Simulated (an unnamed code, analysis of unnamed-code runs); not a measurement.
**LiCl (Fm-3m):Fe_Li (+2), core-level shifts**

Aim: core-level binding energies of the atoms next to Fe_Li in LiCl (Fm-3m), against far atoms. Model: a cell of 64 host atoms with 1 Li taken out and 1 Fe put in, relaxed beforehand.

Main program and level: unnamed code; plane-wave PAW DFT, LDA; single point of a charged defect supercell with a full core hole on one atom.

## Step 1: Starting point

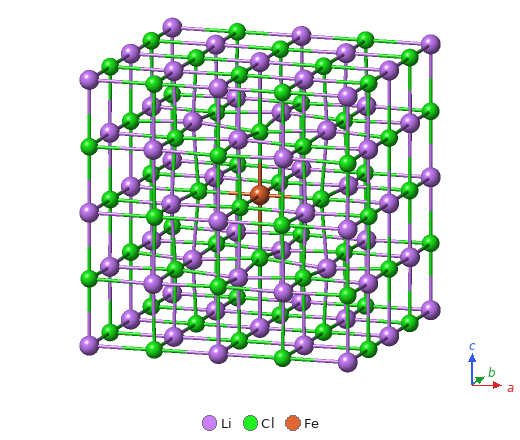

Start, viewed slightly off an axis; lithium purple, chlorine green, iron orange. Some periodic images of atoms are drawn too.

The cell holds 64 atoms: 31 Li, 32 Cl and 1 Fe. Cell: a = 9.929 Å, b = 9.929 Å, c = 9.929 Å, α = 90.0°, β = 90.0°, γ = 90.0°. It derives from LiCl (space group Fm-3m). Nearest the centre at fractional (0.500, 0.500, 0.500): Fe57 at 0.00 Å, Cl61 at 2.35 Å, Cl46 at 2.35 Å, Cl63 at 2.35 Å, Cl62 at 2.35 Å, Cl31 at 2.35 Å, Cl53 at 2.36 Å, Li59 at 3.64 Å. The cell carries charge +2.

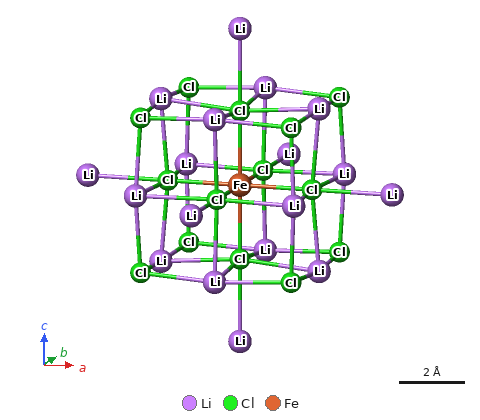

The atoms within 5 Å of the centre.

The cell's shortest repeat is 9.9 Å.

## Step 2: A core hole on one atom

The cell is charged (+2), so each hole is a run of its own, at one more unit of charge.

core.qp2_M5.Cl_a/input.yaml

```yaml
crystal:
  lattice:
    - [9.92897872, 0.0, 0.0]
    - [0.0, 9.92897872, 0.0]
    - [0.0, 0.0, 9.92897872]
  atoms:
    - { symbol: Li, position: [-7.523e-05, 5.803e-05, -0.00039619] }
    - { symbol: Li, position: [-0.00015679, 0.24806819, 0.24735993] }
    - { symbol: Li, position: [0.24762201, 0.00010322, 0.24740119] }
    - { symbol: Li, position: [0.24771565, 0.24796171, -0.00041662] }
    - { symbol: Cl_a, position: [-0.00018673, 0.0001916, 0.25124168] }
    - { symbol: Cl, position: [-0.00018068, 0.25182573, -0.00041857] }
    - { symbol: Cl, position: [0.25146847, 0.00017495, -0.00040361] }
    - { symbol: Cl, position: [0.2524621, 0.2527991, 0.25225259] }
    - { symbol: Li, position: [-0.00016464, 8.074e-05, 0.49960054] }
    - { symbol: Li, position: [-0.00016624, 0.24805553, 0.75173636] }
    - { symbol: Li, position: [0.2477376, 8.842e-05, 0.75178288] }
    - { symbol: Li, position: [0.23986568, 0.24036049, 0.49960162] }
    - { symbol: Cl, position: [-0.00013636, 0.00020541, 0.74797036] }
    - { symbol: Cl, position: [-0.00021866, 0.25390385, 0.49955443] }
    - { symbol: Cl, position: [0.25349718, 0.00018903, 0.49959074] }
    - { symbol: Cl, position: [0.25248874, 0.25284586, 0.74691171] }
    - { symbol: Li, position: [-0.00019009, 0.50013853, -0.00045569] }
    - { symbol: Li, position: [-0.00029021, 0.75235482, 0.24731151] }
    - { symbol: Li, position: [0.23995085, 0.50015637, 0.2397242] }
    - { symbol: Li, position: [0.24770142, 0.75236427, -0.00039627] }
    - { symbol: Cl, position: [-0.00022521, 0.50015753, 0.25333206] }
    - { symbol: Cl, position: [-0.00014419, 0.74846693, -0.00043074] }
    - { symbol: Cl, position: [0.2534805, 0.50013064, -0.0004151] }
    - { symbol: Cl, position: [0.25235815, 0.74753016, 0.25225483] }
    - { symbol: Li, position: [-0.00022064, 0.50022229, 0.49958811] }
    - { symbol: Li, position: [-0.00026661, 0.75240132, 0.75171772] }
    - { symbol: Li, position: [0.23983102, 0.50018915, 0.75939229] }
    - { symbol: Li, position: [0.23987396, 0.76007587, 0.49963954] }
    - { symbol: Cl, position: [-0.00023662, 0.50015709, 0.74582673] }
    - { symbol: Cl, position: [-0.00023594, 0.74647011, 0.49958409] }
    - { symbol: Cl, position: [0.26294602, 0.50016849, 0.4995519] }
    - { symbol: Cl, position: [0.25242688, 0.74747371, 0.74695066] }
    - { symbol: Li, position: [0.49991601, 0.00010927, -0.00034705] }
    - { symbol: Li, position: [0.49976972, 0.24030566, 0.23978947] }
    - { symbol: Li, position: [0.75200519, 0.00011486, 0.24743587] }
    - { symbol: Li, position: [0.7520377, 0.24799552, -0.00042739] }
    - { symbol: Cl, position: [0.49980643, 7.365e-05, 0.2533499] }
    - { symbol: Cl, position: [0.49985213, 0.25376355, -0.00038562] }
    - { symbol: Cl, position: [0.74821439, 0.00012558, -0.00042975] }
    - { symbol: Cl, position: [0.74712574, 0.25276055, 0.2522594] }
    - { symbol: Li, position: [0.4998029, 0.00017015, 0.49962998] }
    - { symbol: Li, position: [0.49986997, 0.24027697, 0.75941502] }
    - { symbol: Li, position: [0.75204487, 0.0001457, 0.75174744] }
    - { symbol: Li, position: [0.75963094, 0.24030455, 0.49953223] }
    - { symbol: Cl, position: [0.49981967, 0.00013053, 0.74587608] }
    - { symbol: Cl, position: [0.49980523, 0.26336064, 0.49954627] }
    - { symbol: Cl, position: [0.74610966, 0.00011175, 0.49962016] }
    - { symbol: Cl, position: [0.74714798, 0.25281188, 0.74689394] }
    - { symbol: Li, position: [0.49978479, 0.50005803, -0.00036225] }
    - { symbol: Li, position: [0.499712, 0.76000423, 0.23969948] }
    - { symbol: Li, position: [0.75967919, 0.50013511, 0.23975041] }
    - { symbol: Li, position: [0.75197523, 0.75236541, -0.00039845] }
    - { symbol: Cl, position: [0.49974301, 0.5002336, 0.26272165] }
    - { symbol: Cl, position: [0.49979569, 0.74646366, -0.00035331] }
    - { symbol: Cl, position: [0.74610992, 0.50016784, -0.0003852] }
    - { symbol: Cl, position: [0.74721387, 0.74750213, 0.25222933] }
    - { symbol: Fe, position: [0.49978959, 0.50018206, 0.49960057], spin: 5.0 }
    - { symbol: Li, position: [0.49987813, 0.75997895, 0.75944174] }
    - { symbol: Li, position: [0.75952422, 0.50014364, 0.75940095] }
    - { symbol: Li, position: [0.75958786, 0.75998289, 0.49956743] }
    - { symbol: Cl, position: [0.4998353, 0.50016323, 0.73643679] }
    - { symbol: Cl, position: [0.49976003, 0.73702161, 0.49960315] }
    - { symbol: Cl, position: [0.73664175, 0.50020721, 0.49956926] }
    - { symbol: Cl, position: [0.74717813, 0.74747848, 0.74698055] }
total_charge: 3
basis:
  ecutwfc: 420
  xc_grid: 2
hamiltonian:
  xc: lda
  pseudopotentials: { kind: paw, core_hole: { Cl_a: "2p" } }
kpoints:
  mp_grid: { grid: [1, 1, 1] }
magnetization:
  spin_polarized: true
  initial_magnetization: 5
  spin_locking: { lock_magnetization: hard }
scf:
  occupations: { method: fermi_dirac, width: 0.01 }
  max_iter: 80
output: {}
```

Run with:

```
$ dft run input.yaml --threads 4 --pin off --max-ram 7536MiB --backend cpu --events-out ev --progress --plain --runs-dir out
```

Numbers of over 12 decimals in the logs are rounded to 6 here.

Output:

```text
[... repeated set-up lines and file paths are left out, and long positions are rounded to six places ...]
Engine: dft, aarch64-unknown-linux-gnu
Pseudopotentials: kind: paw
Pseudopotential: Li, paw, valence charge 3, recommended cutoff 420 eV (normal), Li.paw
Pseudopotential: Cl_a, paw, valence charge 8, recommended cutoff 420 eV (normal), Cl.paw, 2p core hole on 1 atom (core spin parallel to the valence's): core energy change +299.791348 eV an atom, in the total energy; [...]
Pseudopotential: Cl, paw, valence charge 7, recommended cutoff 420 eV (normal), Cl.paw
Pseudopotential: Fe, paw, valence charge 16, recommended cutoff 420 eV (normal), Fe.paw
Several datasets of one element share the cell: Cl_a, Cl
Functional definition: SPW92
  exchange = slater_x
  correlation = pw_c
Crystal: 64 atoms, lattice volume = 978.845 Å³
Basis set: ecut = 420 eV, 19213 PW (Γ), exchange–correlation on 144×144×144 points (8 copies of the dense FFT grid, shifted against one another)
Bands: 232, of which v1, the nominal top of the filled ones, is band 166 counted from 1 (165 counted from 0)
Symmetry: 1 space group operations
Space group: P1 (ITA 1), of the structure as read, at distance tolerance 9.9e-5 Å
Magnetic group: BNS 1.1 (UNI 1), of the structure as read, at distance tolerance 9.9e-5 Å
k-points: 1
Non-local potential: Li, projectors of the file, l = 0: 3, l = 1: 2, l = 2: 1
Non-local potential: Cl_a, projectors of the file, l = 0: 2, l = 1: 2, l = 2: 2
Non-local potential: Cl, projectors of the file, l = 0: 2, l = 1: 2, l = 2: 2
Non-local potential: Fe, projectors of the file, l = 0: 3, l = 1: 2, l = 2: 3, l = 3: 1
PAW form: soft (Blöchl's): semilocal exchange-correlation on the pseudo side does not see the compensation charge
PAW frozen core: Cl_a, regenerated for the run's functional, and the local potential with it (the file was generated under x = pbe(κ = 0.804, μ = 0.219515), c = pbe(β = 0.066725))
PAW frozen core: Cl, regenerated for the run's functional, and the local potential with it (the file was generated under x = pbe(κ = 0.804, μ = 0.219515), c = pbe(β = 0.066725))
PAW frozen core: Fe, regenerated for the run's functional, and the local potential with it (the file was generated under x = pbe(κ = 0.804, μ = 0.219515), c = pbe(β = 0.066725))
PAW one-centre angular grid: Li, 110 points (default); XC on 64 Gauss nodes
PAW one-centre angular grid: Cl_a, 110 points (default); XC on its mesh's 2551 points in the sphere
PAW one-centre angular grid: Cl, 110 points (default); XC on 64 Gauss nodes
PAW one-centre angular grid: Fe, 590 points (default); XC on 64 Gauss nodes
Initial density: superposition of atomic densities (chi_scale 0.1, normalization cell, long waves kept (reshape's long-wave potential 0.08 eV rms))
Starting moments: Σ|m| = 5 μB on 1 of 64 sites
Initial wavefunctions: pseudopotential atomic-orbital guess
Functional: x = slater, c = lda
SCF iter   1: F=—  HF=-44041.648965 eV  |F-HF|=—  |Δ(HF+E_count)|=         —  Δρ=1.28e-1 (↑2.21e-2 ↓1.28e-1)  dr2=2.40e2  dr2_m=2.83e1  M=5.000 μB ∫|m|=5.066 μB  β_m=0.30  ethr=3.10e-3  ⟨swp⟩=9.5  Hψ=2529  notcnv=0  defer=68
preconditioner: auto → Resta (q_TF=auto, 2.277 Å⁻¹)  ε∞=3.3  [insulator: Δε(μ)=0.138 eV  Ē_g=12.687 eV  σ=0.010 eV  W_gap=1.00  n_scr=178 (ndim 8)  ℏωp=19.2 eV  f_vac=0.000  D(μ)=0.51/eV (n_scr^D=0)  ε∞_Penn≈3.3]
spin=Collinear: Resta preconditioning applied to the charge; magnetization (m = ρ↑ − ρ↓) channel mixes plain (no charge-response kernel on spin).
SCF iter   2: F=—  HF=-44027.945501 eV  |F-HF|=—  |Δ(HF+E_count)|=    1.37e1  Δρ=7.89e-2 (↑7.89e-2 ↓4.17e-2)  dr2=1.69e2  dr2_m=3.56e0  M=5.000 μB ∫|m|=5.042 μB  β_m=0.25  ethr=3.10e-3  ⟨swp⟩=5.0  Hψ=1219  notcnv=0  defer=113
SCF iter   3: F=—  HF=-44014.344864 eV  |F-HF|=—  |Δ(HF+E_count)|=    1.36e1  Δρ=1.80e-2 (↑1.18e-2 ↓1.80e-2)  dr2=6.01e0  dr2_m=8.48e-1  M=5.000 μB ∫|m|=5.088 μB  β_m=0.25  ethr=3.10e-3  ⟨swp⟩=3.5  Hψ=897  notcnv=0  defer=113
SCF iter   4: F=—  HF=-44013.749388 eV  |F-HF|=—  |Δ(HF+E_count)|=   5.95e-1  Δρ=1.21e-2 (↑9.60e-3 ↓1.21e-2)  dr2=3.56e0  dr2_m=3.86e-1  M=5.000 μB ∫|m|=5.088 μB  β_m=0.63  ethr=1.82e-3  ⟨swp⟩=2.0  Hψ=642  notcnv=0  defer=122
SCF iter   5: F=—  HF=-44012.742188 eV  |F-HF|=—  |Δ(HF+E_count)|=    1.01e0  Δρ=1.77e-3 (↑1.77e-3 ↓1.69e-3)  dr2=1.51e-1  dr2_m=2.19e-3  M=5.000 μB ∫|m|=5.097 μB  β_m=0.69  ethr=1.08e-3  ⟨swp⟩=3.0  Hψ=785  notcnv=0  defer=122
SCF iter   6: F=—  HF=-44012.712924 eV  |F-HF|=—  |Δ(HF+E_count)|=   2.93e-2  Δρ=2.05e-3 (↑1.24e-3 ↓2.05e-3)  dr2=2.12e-2  dr2_m=2.18e-2  M=5.000 μB ∫|m|=5.098 μB  β_m=0.71  ethr=4.55e-5  ⟨swp⟩=3.0  Hψ=775  notcnv=0  defer=122
SCF iter   7: F=—  HF=-44012.713719 eV  |F-HF|=—  |Δ(HF+E_count)|=   7.95e-4  Δρ=1.90e-3 (↑7.50e-4 ↓1.90e-3)  dr2=1.69e-2  dr2_m=1.52e-2  M=5.000 μB ∫|m|=5.097 μB  β_m=0.84  ethr=6.41e-6  ⟨swp⟩=3.0  Hψ=881  notcnv=0  defer=122
SCF iter   8: F=—  HF=-44012.713853 eV  |F-HF|=—  |Δ(HF+E_count)|=   1.33e-4  Δρ=9.83e-4 (↑4.23e-4 ↓9.83e-4)  dr2=3.53e-3  dr2_m=4.36e-3  M=5.000 μB ∫|m|=5.097 μB  β_m=0.92  ethr=5.10e-6  ⟨swp⟩=3.0  Hψ=457  notcnv=0  defer=122
SCF iter   9: F=—  HF=-44012.713805 eV  |F-HF|=—  |Δ(HF+E_count)|=   4.71e-5  Δρ=5.29e-4 (↑3.12e-4 ↓5.29e-4)  dr2=5.31e-4  dr2_m=1.56e-3  M=5.000 μB ∫|m|=5.097 μB  β_m=0.96  ethr=1.07e-6  ⟨swp⟩=2.0  Hψ=514  notcnv=0  defer=122
SCF iter  10: F=—  HF=-44012.713893 eV  |F-HF|=—  |Δ(HF+E_count)|=   8.77e-5  Δρ=1.38e-4 (↑1.36e-4 ↓1.38e-4)  dr2=2.89e-5  dr2_m=1.62e-4  M=5.000 μB ∫|m|=5.096 μB  β_m=0.95  ethr=1.60e-7  ⟨swp⟩=2.0  Hψ=678  notcnv=0  defer=122
SCF iter  11: F=—  HF=-44012.714887 eV  |F-HF|=—  |Δ(HF+E_count)|=   9.94e-4  Δρ=8.69e-5 (↑1.58e-5 ↓8.69e-5)  dr2=1.29e-4  dr2_m=1.35e-5  M=5.000 μB ∫|m|=5.096 μB  β_m=0.87  ethr=8.73e-9  ⟨swp⟩=2.5  Hψ=644  notcnv=0  defer=122
SCF iter  12: F=—  HF=-44012.714873 eV  |F-HF|=—  |Δ(HF+E_count)|=   1.38e-5  Δρ=6.70e-6 (↑3.52e-6 ↓6.70e-6)  dr2=1.31e-6  dr2_m=6.09e-8  M=5.000 μB ∫|m|=5.096 μB  β_m=0.91  ethr=8.73e-9  ⟨swp⟩=2.0  Hψ=674  notcnv=0  defer=122
SCF iter  13: F=-44012.714873 eV  HF=-44012.714873 eV  |F-HF|=7.90e-8  |Δ(HF+E_count)|=   1.84e-7  Δρ=1.90e-6 (↑1.19e-6 ↓1.90e-6)  dr2=9.46e-8  dr2_m=2.27e-9  M=5.000 μB ∫|m|=5.096 μB  ethr=3.02e-11  ⟨swp⟩=2.0  Hψ=1162  notcnv=0
SCF 1 converged in 13 iterations: F = -44012.714873 eV  dr2 = 9.46e-8
  greatest PAW one-centre occupation: 1.004 electrons in one spin orbital (limit 2), on the Fe atom at site 56 (counted from 0), in its partial waves of l = 1
SCF converged after 13 iterations
Stability checked in part: among states of this total moment the steps that led to this state did not find it unstable. No probe was made; neither looks for a lower state of another moment (fixed_total_moment; see scf.lower_state_search)
Magnetization: 5.0000 μB (168.0000 up, 163.0000 down)
Absolute magnetization: 5.0954 μB (∫|ρ↑−ρ↓|, with the PAW one-centre terms)
Spin contamination: 0.0061 ħ² per cell (⟨S²⟩ above its minimum at these occupations)
Per-site moments (μB) at R_I (Å): [(-0.000597246, 1.030249), (-0.000591621, 1.014944), (-0.00059345, 1.015057), [... 61 left out ...]
Free energy (F): -44012.714873 eV
Harris-Foulkes:  -44012.714873 eV  (|F-HF|=7.90e-8)
Internal energy: -44012.714873 eV  (E = F + TS)
E sigma→0 (E₀):  -44012.714873 eV
Fermi energy:    3.346707 (↑ 5.752137, ↓ 3.189174) eV
--- Per-component energies (eV) ---
  E_band       = -3422.687990
  E_kinetic    = 6235.637237
  E_local      = -14135.818076  (includes V_loc(G=0)·N_el)
  E_nonlocal   = 178.258001
  E_hartree    = 4696.780982
  E_xc         = -3853.560887
  E_vxc        = -4494.120072  (∫ρ·V_xc dr)
  E_paw        = -21844.938744  (= ΣΔE_a)
  E_vpaw       = -600.222236  (= ΣTr[D̂ρ^β])
  E_aug_tail   = 0.004548  (compensation charges beyond the density's cutoff)
  E_ewald      = -15595.176062
  E_core_change = 306.098128  (= ΣΔE_core)
  E_smearing   = -0.000000  (= −TS)
  E_closure    = -0.000000  (closes the sum)
  E_deformation_potential = 38.137747  (in the stress; not in F)
  Σ components = -44012.714873   (vs F -44012.714873, Δ=0.00e0)
```

Wall time 13 s (4 threads of Arm Neoverse V2, shared host); peak memory 1.5 GiB; 48 s of CPU time.

Reading the cycles: dr2 is the Hartree energy of the density residual (eV), the measure of convergence; HF is the Harris–Foulkes estimate of the energy, which meets the free energy F at convergence.

## Step 3: The other atoms

The same input with the label on another atom. Differences of total energies between atoms of one element are shifts of the binding energy; the hole's own image term cancels, but its interaction with the images of the charged defect depends on where it sits, and is left in.

| atom | shell | distance (Å) | shift from the farthest atom (eV) | time |
| --- | --- | --- | --- | --- |
| Cl61 | 2p | 2.35 | +0.53 | 13 s |
| Cl48 | 2p | 4.25 | +0.01 | 13 s |
| Cl55 | 2p | 5.53 | +0.16 | 13 s |
| Cl6 | 2p | 7.44 | +0.00 | 12 s |
| Cl5 | 2p | 7.44 | +0.00 | 13 s |

## Step 4: Results

```
shift of Cl 2p on Cl61, 2.3 Å from the centre : +0.53 eV
shift of Cl 2p on Cl55, 5.5 Å from the centre : +0.16 eV
shift of Cl 2p on Cl48, 4.2 Å from the centre : +0.01 eV
```

In words: The largest shift is +0.53 eV, on Cl61: a higher binding energy, as for an atom that has lost valence charge or screens less. Total-energy differences hold the final-state screening. The far atom is only some ångströms off, so it stands for the bulk roughly; holes see their images. What this leaves open: sampling at the zone centre alone can move energies of charged and open-shell states by tenths of an eV or more in cells of this size; LDA makes the gap too small and tends to spread out bound carriers.

[Logs are printed without paths, hosts, clocks, repeated set-up lines and the standing remarks that a program may print on its own settings, such as how far it seeks lower states.]

[Hosts, paths, dates, database ids (printed as entryN), source tags and the programs' standing remarks are cut or masked in the printed files.]

[For some hosts the program warned that the k-mesh of the response run may be too coarse for force constants and the static dielectric constant; such warnings are not shown here.]
